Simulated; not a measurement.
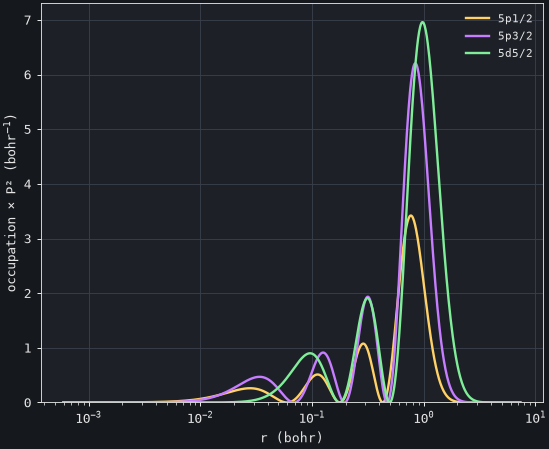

The astatine ion At³⁺ in the configuration [Xe] 4f14 5d10 6s2 6p2 (open shells shared over both j by 2j + 1). Theory: Dirac Kohn-Sham, PBE, spin-unpolarised, spherical densities, finite nucleus (computed with the in-house radial solver).

```
Z 85
configuration [Hg] 6p2
relativity Dirac
functional pbe,pbe
spin unpolarised
j_filling average
nucleus finite rms 5.5391 fm
c 137.035999084
```

The plot shows the radial probability densities P² (large components) of 5p3/2, 5p1/2 and 5d5/2, each times its occupation.

**Describe it and give its main numbers.**

5p1/2: outer maximum at 0.768 bohr, ⟨r⟩ = 0.834 bohr, 3 nodes, eigenvalue −168.8 eV; 5p3/2: outer maximum at 0.842 bohr, ⟨r⟩ = 0.920 bohr, 3 nodes, eigenvalue −139.0 eV; 5d5/2: outer maximum at 0.977 bohr, ⟨r⟩ = 1.13 bohr, 2 nodes, eigenvalue −67.9 eV.

Run time: the run behind this took 0.26 s of wall time on one thread (processor not recorded).
